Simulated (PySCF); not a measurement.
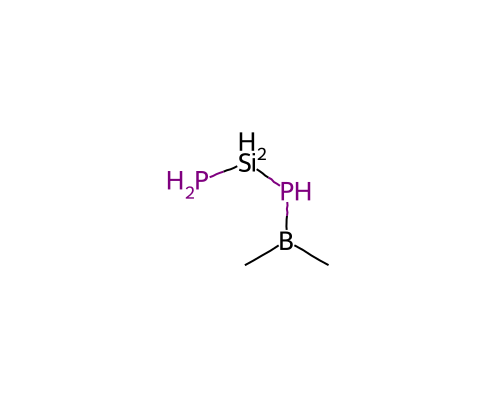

A structural formula.

**Transcribe the drawing into SMILES.**

CB(C)P[SiH2]P

**What is the molecular formula?**

C2H11BP2Si.

**An optimisation with PBE0-D3(BJ)/def2-SVP gave a structure of which point group?**

C1. Other conformers may differ.

More results for the same structure follow; atom numbers are the same in all pictures, views and colours differ. Computed geometry: PBE0-D3(BJ)/def2-SVP optimisation. No frequency run is at hand to confirm it as a minimum.

### Geometry

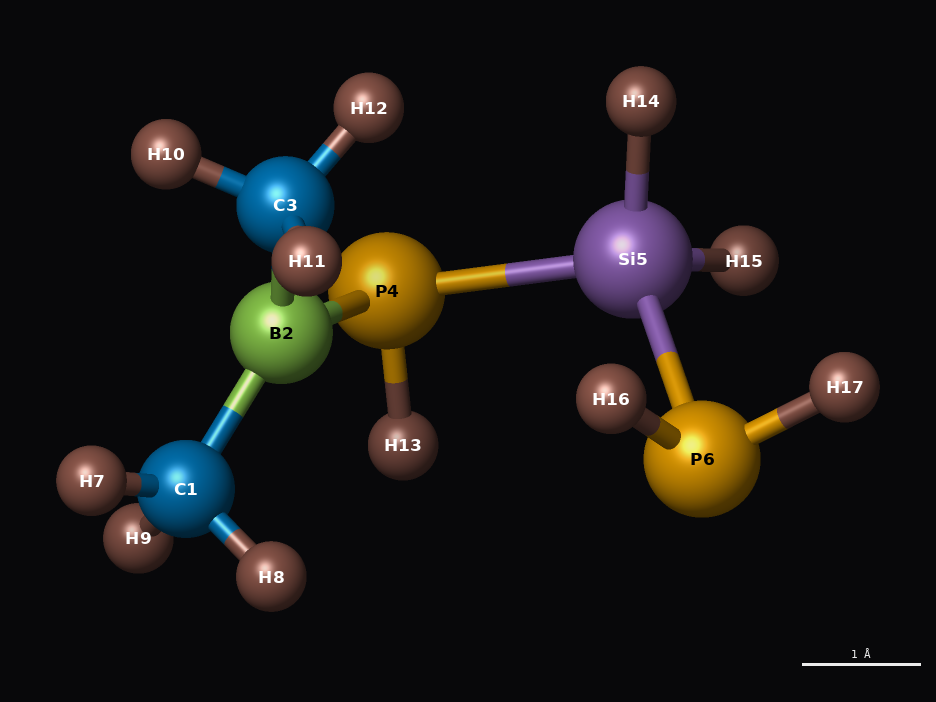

Numbered structure. No frequency run is at hand to confirm it as a minimum.

**How are the neighbours of atom 4 arranged?**

P4 has 3 neighbours (B2 at 1.91, Si5 at 2.25, H13 at 1.43 Å); the arrangement is trigonal pyramidal.

**How are the neighbours of atom 1 arranged?**

C1 has 4 neighbours (B2 at 1.57, H7 at 1.10, H8 at 1.11, H9 at 1.10 Å); the arrangement is tetrahedral.

**What is the geometry at B2?**

B2 has 3 neighbours (C1 at 1.57, C3 at 1.57, P4 at 1.91 Å); the arrangement is trigonal planar.

**Describe the coordination of atom 6.**

P6 has 3 neighbours (Si5 at 2.27, H16 at 1.43, H17 at 1.43 Å); the arrangement is trigonal pyramidal.

**What is the dihedral angle C3–B2–P4–Si5?**

60° in size, that is gauche.

### Electronic properties

No frequency run is at hand to confirm it as a minimum. Method: CAM-B3LYP/def2-SVPD, gas phase (PySCF 2.14.0). Excitations: vertical, linear response.

Computed properties:

- dipole moment: 1.02 D
- HOMO energy (Kohn–Sham orbital): −8.21 eV
- LUMO energy (Kohn–Sham orbital): 0.01 eV
- HOMO–LUMO gap: 8.22 eV
- mean static polarisability: 122.7 bohr³
- lowest vertical singlet excitation: 4.98 eV
- its oscillator strength: 0.037
- brightest of the 6 lowest singlets: 6.20 eV
- its oscillator strength: 0.08

### Quadrupole coupling

No frequency run is at hand to confirm it as a minimum. Electric field gradients from the ground-state density, PBE0/pcSseg-1 in chloroform (IEF-PCM) (PySCF 2.14.0), non-relativistic apart from any core potentials.

Give the largest field-gradient component, the quadrupole coupling constant and the asymmetry for 11B at B2 (Q = 40.59 mb), 2H at H7 (Q = 2.86 mb), 2H at H8 (Q = 2.86 mb).

```tsv
atom	V_zz (a.u.)	e²qQ/h (MHz)	η
B2	0.526	5.02	0.29
H7	0.296	0.199	0.02
H8	0.287	0.193	0.01
```

### NMR shielding

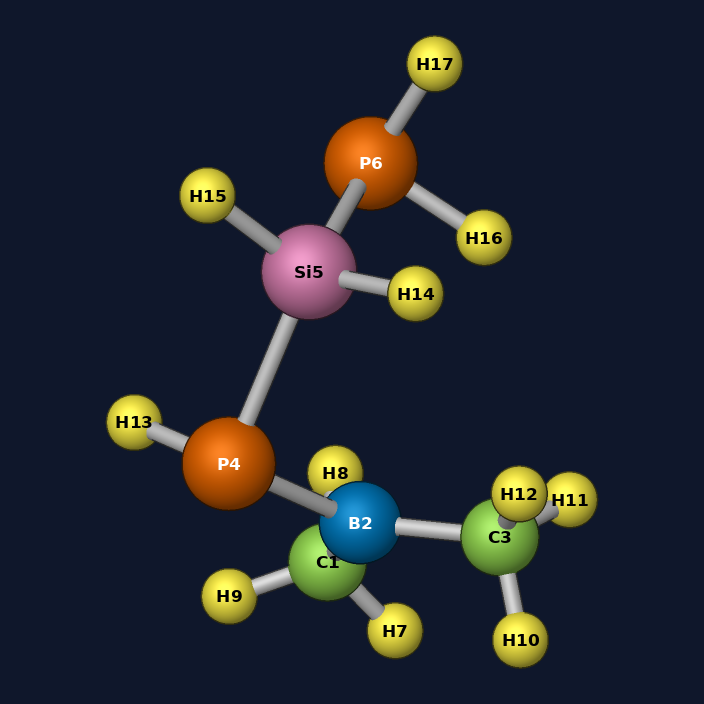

No frequency run is at hand to confirm it as a minimum. Level of theory: GIAO PBE0/pcSseg-1 NMR shielding, non-relativistic, IEF-PCM chloroform (PySCF 2.14.0). Principal shieldings σ11 ≤ σ22 ≤ σ33, span Ω = σ33 − σ11, skew κ = 3(σiso − σ22)/Ω.

**Which C atom has the most anisotropic shielding?**

C1, with a span of 43 ppm.

Give the shielding tensors of the C atoms.

```tsv
atom	σ11	σ22	σ33	σiso	Ω	κ
C1	140.7	167.2	183.7	163.9	43.0	−0.23
C3	145.3	179.4	181.3	168.7	36.0	−0.90
```

Shieldings and span in ppm.

Wall times with 17 atoms in the input: PBE0/pcSseg-1 NMR shielding, 76 s; TDDFT CAM-B3LYP/def2-SVPD, 1.9 min; PBE0-D3(BJ)/def2-SVP geometry optimisation, 3.6 min. They ran on one thread (processor not recorded). Each time covers all that its run computed.
